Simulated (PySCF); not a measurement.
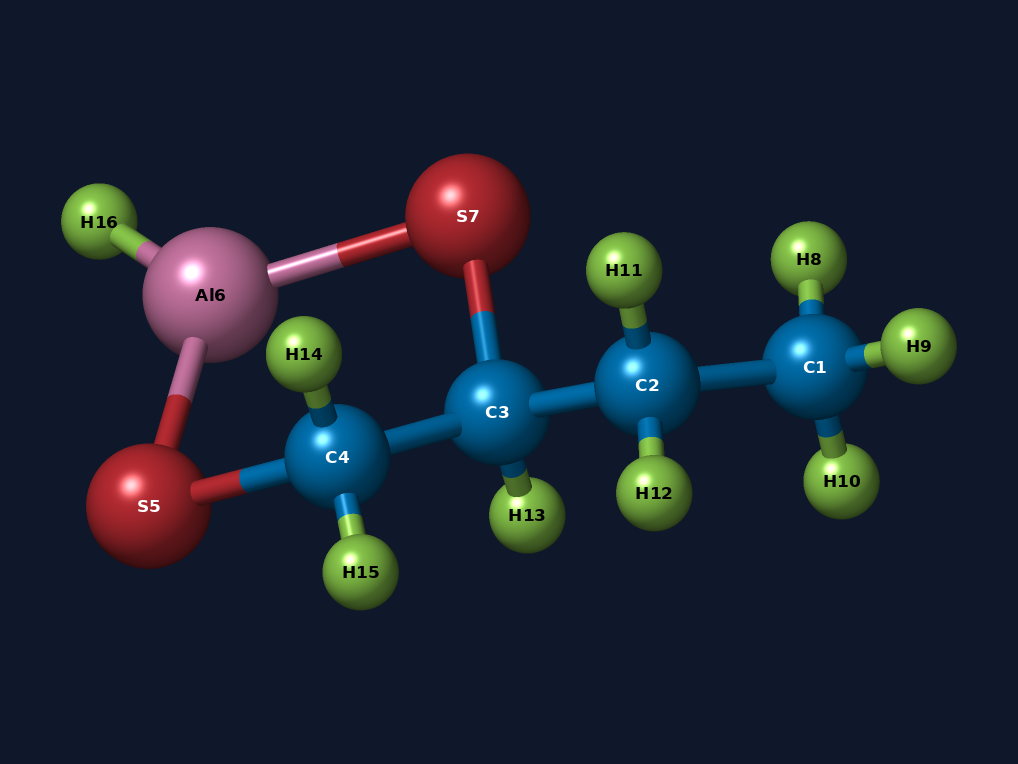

Every bond is drawn as one stick. Computed geometry: GFN2-xTB optimisation. No frequency run is at hand to confirm it as a minimum. Method: PBE0/pcSseg-1 (PySCF 2.14.0).

List the Mayer bond orders of C1–C2, C2–C3, C3–C4, C3–S7, C4–S5, S5–Al6, Al6–S7 (bonds between heavy atoms, one of each equivalent set).

```json
{"bond": "C1–C2", "Mayer order": "1.06", "length (Å)": "1.523"}
{"bond": "C2–C3", "Mayer order": "0.99", "length (Å)": "1.527"}
{"bond": "C3–C4", "Mayer order": "0.97", "length (Å)": "1.526"}
{"bond": "C3–S7", "Mayer order": "0.98", "length (Å)": "1.871"}
{"bond": "C4–S5", "Mayer order": "0.99", "length (Å)": "1.851"}
{"bond": "S5–Al6", "Mayer order": "0.99", "length (Å)": "2.199"}
{"bond": "Al6–S7", "Mayer order": "0.99", "length (Å)": "2.193"}
```

The geometry is semi-empirical. Around Al such bond lengths and angles can be off by a tenth of an ångström or more and by several degrees, and values that hang on the shape move with them.

Cost: the PBE0/pcSseg-1 NMR shielding run behind this (16 atoms in its input) took 63 s of wall time on one thread of Intel Xeon at 2.7 GHz, with a peak memory of 0.84 GiB. The host was shared, so the time is rough.
